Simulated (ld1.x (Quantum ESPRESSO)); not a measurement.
# Ytterbium: generating and testing a TM potential

Do these settings give a usable potential? It is generated, then checked for transferability, scattering, ghosts and hardness.

Method: ld1.x (Quantum ESPRESSO) 7.5, PBEsol, scalar-relativistic.

### 1 The design

The settings as typed:

```
element                 : ytterbium (Yb, Z = 70)
type                    : norm-conserving Troullier–Martins (Kleinman–Bylander form)
frozen core             : [Xe]
valence charge          : 16
reference configuration : 4f14 5d0 6s2 6p0
partial waves           : 6p (bound, empty): rc 4.00 bohr; 5d (bound, empty): rc 2.95 bohr; 4f (bound): rc 1.25 bohr; 6s (bound): rc 2.90 bohr
local potential         : the s channel
core correction         : Bessel-smoothed model core inside 0.60 bohr
```

The nodes and maxima of the atom's own shells, from an earlier all-electron run, set the scale for the radii.

All-electron outer shells of the reference configuration (PBEsol, scalar-relativistic, ld1.x):

| shell | level (eV) | outermost node (bohr) | outermost maximum (bohr) |
| --- | --- | --- | --- |
| 5s | -54.97 | 0.58 | 1.07 |
| 5p | -27.46 | 0.62 | 1.24 |
| 6s | -3.94 | 1.46 | 3.28 |
| 4f | -3.06 | – | 0.49 |
| 6p | -1.08 | 1.81 | 4.66 |
| 5d | -0.68 | 0.70 | 2.12 |

### 2 Generating the potential

Yb.in

```
 &input
   title='Yb', zed=70., rel=1, dft='PBESOL', iswitch=3,
   config='[Xe] 4f14 5d0 6s2 6p0',
   nld=4, rlderiv=4.35, eminld=-2.0, emaxld=5.0, deld=0.02
 /
 &inputp
   pseudotype=2, tm=.true., lloc=0,
   nlcc=.true., new_core_ps=.true., rcore=0.60,
   file_pseudopw='Yb.UPF', file_wfcaegen='ae.wfc', file_wfcncgen='nc.wfc', file_beta='beta', file_chi='chi'
 /
4
6P  2  1   0.00   0.00  4.00  4.00  0.0
5D  3  2   0.00   0.00  2.95  2.95  0.0
4F  4  3  14.00   0.00  1.25  1.25  0.0
6S  1  0   2.00   0.00  2.90  2.90  0.0
 &test
   configts(1)='4f14 5d0 6s2 6p0'
 /
```

The run is started by

```bash
$ ld1.x < Yb.in > Yb.out
```

Output in Yb.out (without the banner and most projector matrices):

```text
     Program LD1 v.7.5
     --------------------------- All-electron run ----------------------------

     Yb
     scalar relativistic calculation

     atomic number is 70.00
     dft =PBESOL   lsd =0 sic =0 latt =0  beta=0.20 tr2=1.0E-14
     Exchange-correlation= PBESOL
                           (   1   4  10   8   0   0   0)
     mesh =1269 r(mesh) =  99.63413 a.u. xmin = -7.00 dx = 0.01250
     1 Ry =  13.60569312 eV, c = 137.03599908

     n l     nl                  e(Ry)          e(Ha)          e(eV)
     1 0     1S 1( 2.00)     -4499.7418     -2249.8709    -61222.1055
     2 0     2S 1( 2.00)      -762.3879      -381.1940    -10372.8161
     2 1     2P 1( 6.00)      -671.9551      -335.9775     -9142.4144
     3 0     3S 1( 2.00)      -171.8240       -85.9120     -2337.7846
     3 1     3P 1( 6.00)      -144.5695       -72.2848     -1966.9685
     4 0     4S 1( 2.00)       -33.7819       -16.8909      -459.6255
     4 1     4P 1( 6.00)       -24.8361       -12.4180      -337.9119
     3 2     3D 1(10.00)      -111.3884       -55.6942     -1515.5160
     5 0     5S 1( 2.00)        -4.0404        -2.0202       -54.9721
     5 1     5P 1( 6.00)        -2.0182        -1.0091       -27.4595
     4 2     4D 1(10.00)       -13.0682        -6.5341      -177.8024
     4 3     4F 1(14.00)        -0.2249        -0.1124        -3.0596
     5 2     5D 1( 0.00)        -0.0499        -0.0249        -0.6784
     6 0     6S 1( 2.00)        -0.2893        -0.1447        -3.9362
     6 1     6P 1( 0.00)        -0.0797        -0.0398        -1.0841

     final scf error:  7.7E-15 reached in  34 iterations

     Etot =  -28110.876065 Ry,  -14055.438033 Ha, -382467.953163 eV

     Ekin =   30636.252158 Ry,   15318.126079 Ha,  416827.445300 eV
     Encl =  -69211.796673 Ry,  -34605.898336 Ha, -941674.466021 eV
     Eh   =   11041.470558 Ry,    5520.735279 Ha,  150226.860045 eV
     Exc  =    -576.802109 Ry,    -288.401054 Ha,   -7847.792487 eV

     normalization and overlap integrals

     s(1S/1S) =  1.000000  <r> =   0.0197  <r2> =    0.0005  r(max) =   0.0123
     s(2S/2S) =  1.000000  <r> =   0.0833  <r2> =    0.0082  r(max) =   0.0708
     s(2P/2P) =  1.000000  <r> =   0.0742  <r2> =    0.0067  r(max) =   0.0572
     s(3S/3S) =  1.000000  <r> =   0.2168  <r2> =    0.0537  r(max) =   0.1997
     s(3P/3P) =  1.000000  <r> =   0.2163  <r2> =    0.0542  r(max) =   0.1972
     s(4S/4S) =  1.000000  <r> =   0.4880  <r2> =    0.2689  r(max) =   0.4557
     s(4P/4P) =  1.000000  <r> =   0.5184  <r2> =    0.3059  r(max) =   0.4790
     s(3D/3D) =  1.000000  <r> =   0.1961  <r2> =    0.0451  r(max) =   0.1595
     s(5S/5S) =  1.000000  <r> =   1.2080  <r2> =    1.6462  r(max) =   1.0661
     s(5P/5P) =  1.000000  <r> =   1.4507  <r2> =    2.4070  r(max) =   1.2386
     s(4D/4D) =  1.000000  <r> =   0.5602  <r2> =    0.3646  r(max) =   0.4912
     s(4F/4F) =  1.000001  <r> =   0.7912  <r2> =    0.8859  r(max) =   0.4851
     s(5D/5D) =  1.000000  <r> =   3.8321  <r2> =   19.6663  r(max) =   2.1202
     s(6S/6S) =  1.000000  <r> =   3.9084  <r2> =   17.4593  r(max) =   3.2838
     s(6P/6P) =  1.000000  <r> =   5.7870  <r2> =   39.0182  r(max) =   4.6600

     ------------------------ End of All-electron run ------------------------

     --------------------- Generating NC pseudopotential ---------------------

      Generating local pot.: lloc=0, matching radius rcloc =   2.9000

      Computing core charge for nlcc:

       r > 0.61 : true rho core
      Core charge pseudized with two Bessel functions
      Integrated core pseudo-charge :  35.46

      Wfc   6P  rcut= 3.961  Using Troullier-Martins method

      Wfc   5D  rcut= 2.934  Using Troullier-Martins method

      Wfc   4F  rcut= 1.254  Using Troullier-Martins method

     ------------------- End of pseudopotential generation -------------------

     [... the all-electron block is printed once more ...]


     Computing logarithmic derivative in   4.35043

       Warning: n=4, l=3 expected 0 nodes, found 1
       Setting wfc to zero for this iteration
       (This warning will only be printed once per wavefunction)

     Computing logarithmic derivative in   4.35043
     Computing the partial wave expansion
       no projector for channel:   0
     R is outside the sphere for l=    1 j= 0.00
     R is outside the sphere for l=    2 j= 0.00
     R is outside the sphere for l=    3 j= 0.00

     ---------------------- Testing the pseudopotential ----------------------

     Yb
     scalar relativistic calculation

     atomic number is 70.00   valence charge is 16.00
     dft =PBESOL   lsd =0 sic =0 latt =0  beta=0.20 tr2=1.0E-14
     mesh =1269 r(mesh) =  99.63413 xmin = -7.00 dx = 0.01250

     n l     nl             e AE (Ry)        e PS (Ry)    De AE-PS (Ry)
     4 3     4F   1(14.00)       -0.22488       -0.22487       -0.00000
     3 2     5D   1( 0.00)       -0.04986       -0.04986       -0.00000
     1 0     6S   1( 2.00)       -0.28930       -0.28930        0.00000
     2 1     6P   1( 0.00)       -0.07968       -0.07968       -0.00000

     eps = 7.0E-15  iter = 14

     Etot =  -28110.876065 Ry,  -14055.438033 Ha, -382467.953163 eV
     Etotps =  -366.864912 Ry,    -183.432456 Ha,   -4991.451406 eV

     Ekin =     492.531749 Ry,     246.265875 Ha,    6701.235831 eV
     Encl =    -394.498988 Ry,    -197.249494 Ha,   -5367.432168 eV
     Ehrt =     236.942074 Ry,     118.471037 Ha,    3223.761145 eV
     Ecxc =    -180.779276 Ry,     -90.389638 Ha,   -2459.627349 eV
     (Ecc =    -129.924209 Ry,     -64.962105 Ha,   -1767.708924 eV)
     Epseu=    -521.060471 Ry,    -260.530235 Ha,   -7089.388866 eV

     ---------------------- End of pseudopotential test ----------------------
```

Wall time 2.5 s (1 thread of Neoverse-V1, shared host). This counts the later configuration tests of the new file too.

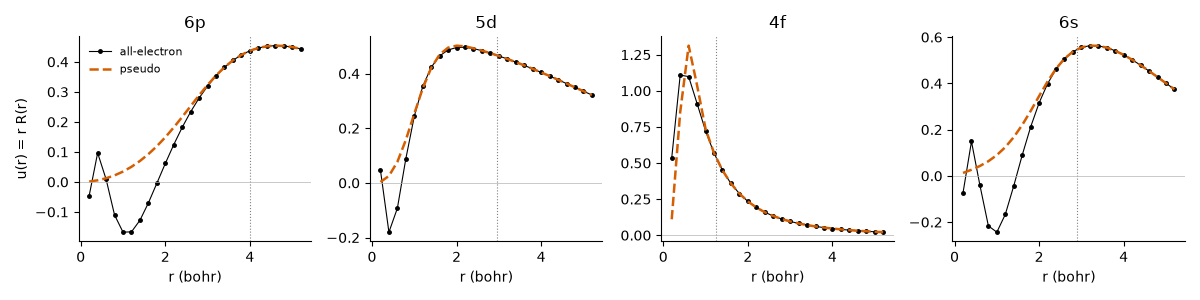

All-electron and pseudo partial waves (6p, 5d, 4f, 6s), with the matching radii dotted. The curves join 26 sampled radii, too few to resolve the innermost nodes.

(Part 1 of 2 ends here.)
